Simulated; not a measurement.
# Emission and its phonon sideband

A model of a colour centre with displaced harmonic modes; the modes are chosen for illustration and stand for no material. The left panel shows six vibrations and how strongly an electronic transition excites each, the right one the spectrum that follows at 0 K. The transition without any vibration lies at 6.566 eV (dashed).

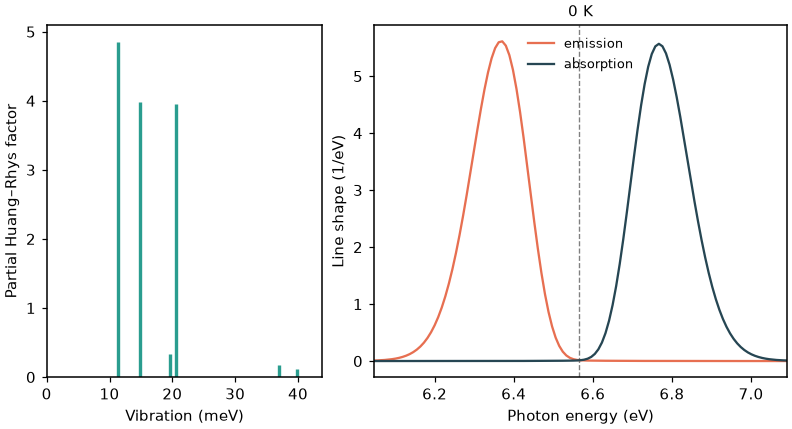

The Huang–Rhys factors add up to 13.42, the mean number of quanta that the transition leaves behind at low temperature. The mode at 20.6 meV carries the largest part of the relaxation energy, which is 0.21 eV in all. At absolute zero the zero-phonon line has a share exp(−13.42) = 1.5 × 10⁻⁶ of the line shape, before the factor of the photon energy that emission and absorption add, so the spectrum is all sideband. Emission peaks at 6.371 eV and absorption at 6.767 eV, on either side of the zero-phonon line.

Values given without a source come from calculations.

Cost of the run (sum-sidebands (post-processing)): 0.26 s of wall time on 1 thread of Arm Neoverse N1, shared host.
